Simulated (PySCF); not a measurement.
```xyz
14
charge 0, multiplicity 1
C    -2.3928   -0.9275   -0.2137
O    -1.6873    0.2621    0.0249
C    -0.3325    0.1962    0.0338
C     0.2841    1.4258    0.2695
C     1.6298    1.6872    0.3344
P     2.9712    0.5962    0.1497
C     2.1318   -0.8973   -0.1305
Cl    3.1883   -2.2648   -0.3658
P     0.4568   -1.3511   -0.2362
H    -2.1399   -1.3469   -1.1944
H    -3.4490   -0.6662   -0.1857
H    -2.1750   -1.6777    0.5552
H    -0.4053    2.2500    0.4114
H     1.9191    2.7135    0.5251
```

Work out the structure from the coordinates.

Formula C5H5ClOP2. As SMILES it reads `COc1ccpc(Cl)p1`. Independent rings (smallest set): 1 of 6 members, 1 of them aromatic. Among its groups: ether, C–Cl bond. This geometry has Cs symmetry. Coordination: 1 C tetrahedral; 1 O bent; 4 C trigonal planar; 2 P bent.

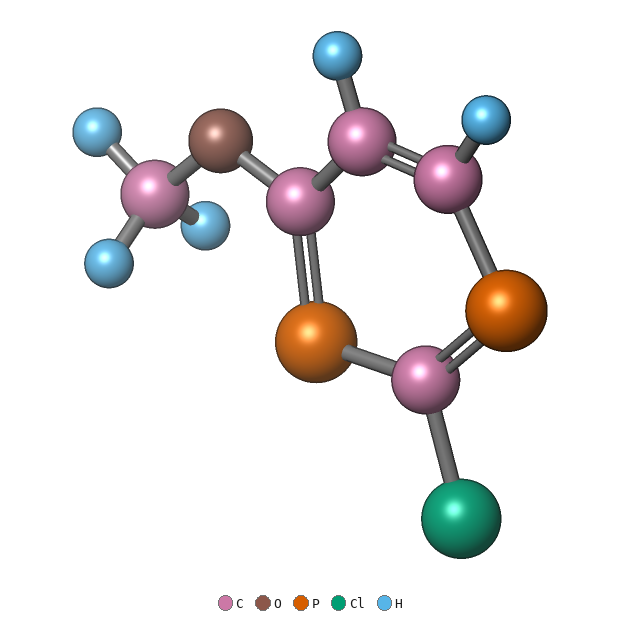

(Drawn from a calculation with PySCF.)

Time and hardware: the TDDFT CAM-B3LYP/def2-SVPD run behind this (14 atoms in its input) took 62 s on one thread of Arm Neoverse V1, with a peak memory of 1 GiB. The host was shared with other jobs, which can slow a run.
